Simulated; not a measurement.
# CH5AlSeSn: what the fields show

```yaml
atoms:
  - { symbol: C, position_ang: [-1.5100, 0.3498, -2.1513] }
  - { symbol: Al, position_ang: [-0.9224, -0.2339, -0.3950] }
  - { symbol: Se, position_ang: [-1.8387, -0.8299, 1.6479] }
  - { symbol: Sn, position_ang: [0.8350, -0.9126, 1.4712] }
  - { symbol: H, position_ang: [-2.0816, 1.2882, -2.0724] }
  - { symbol: H, position_ang: [-0.6584, 0.5185, -2.8276] }
  - { symbol: H, position_ang: [-2.1697, -0.4062, -2.6061] }
  - { symbol: H, position_ang: [0.5019, 0.6589, 0.3056] }
  - { symbol: H, position_ang: [0.3905, -1.4961, -0.3731] }
```

Geometry: PBE0-D3(BJ)/def2-SVP; core potentials replace the inner electrons of Sn.

Theory: isolated molecule in a Gaussian basis; Kohn-Sham density functional theory, functional PBE0.

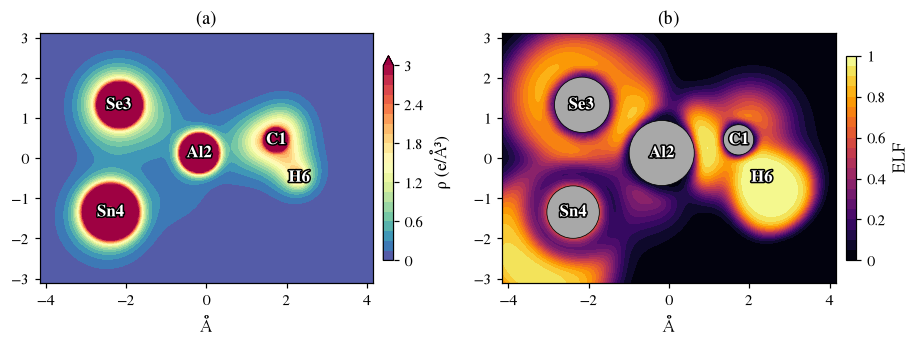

Figure 1. (a) electron density; (b) electron localisation function on the plane of atoms Al2, Sn4 and Se3. Grey discs cover the atomic cores in the ELF map.

Question: Interpret the plot.

Answer: Atoms in the plane: C, Al, Se, Sn and H.
C–Al (1.94 Å): ρ is about 0.73 e/Å³ halfway; the ELF peaks at about 0.95 between the atoms; a polar covalent bond.
Al–Se (2.32 Å): ρ at the midpoint is about 0.59 e/Å³; the ELF peaks at about 0.80 in the valence shell of Se, 1.1 Å from its nucleus, and is about 0.80 at the midpoint.
Al–Sn (2.65 Å): ρ at the midpoint is about 0.27 e/Å³; the ELF is about 0.25 at the midpoint.
Sn–Se (2.68 Å): ρ at the midpoint is about 0.41 e/Å³; the ELF peaks at about 0.70 in the valence shell of Se, 1.1 Å from its nucleus, and drops to about 0.20 between the two atoms.
C–H (1.10 Å): ρ is about 1.9 e/Å³ halfway; the ELF climbs to about 1 towards the hydrogen, as it does in any bond to H; an ordinary covalent bond to hydrogen.
The ELF also peaks beside Se3, away from the bonds: lone-pair regions.

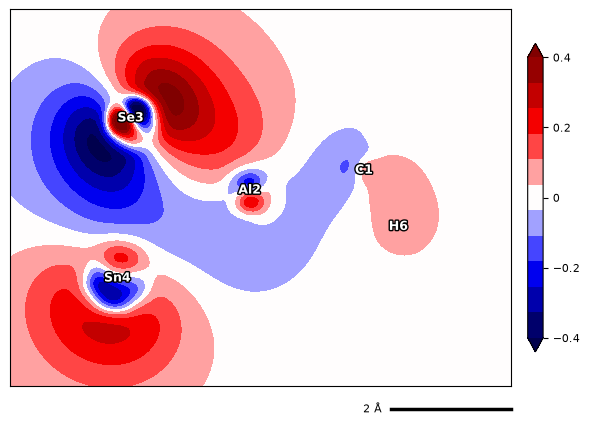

Figure 2. The HOMO−1 on the plane of atoms Se3, Al2 and Sn4 (values in Å⁻³ᐟ²; the overall sign is arbitrary).

Question: Describe this orbital and give its energy.

Answer: Its weight (Hirshfeld) is mainly on Se3 (about 50 %), Sn4 (about 35 %) and Al2 (about 10 %). Its energy is −7.00 eV.

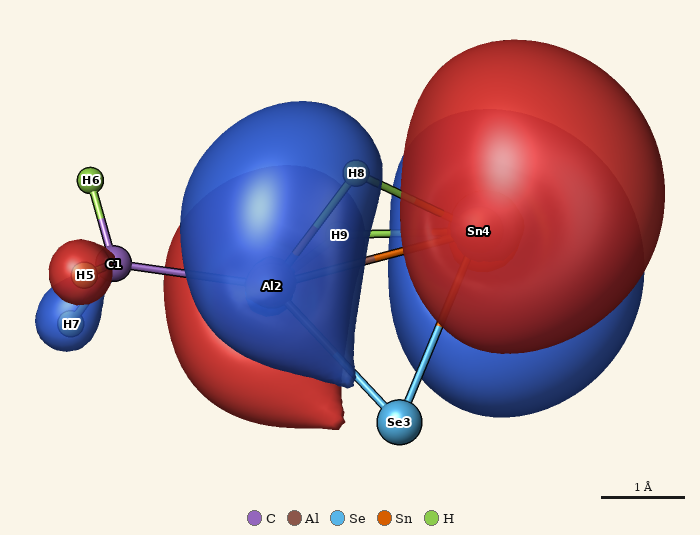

Figure 3. The LUMO at ±0.06 Å⁻³ᐟ² (blue and red are the two phases), seen at a tilt.

Question: Describe this orbital and give its energy.

Answer: It lies mainly on Sn4 (about 65 %) and Al2 (about 15 %). Its energy is −1.86 eV.

Cost: the run behind this (9 atoms in its input) took 20 s on 2 threads of Arm Neoverse V1. The command was `dft run input.yaml --threads 2 --pin off --max-ram 4350MiB --events-out events.jsonl --progress --plain --runs-dir runs`. The host was shared, so the time is rough. The program was a development build.
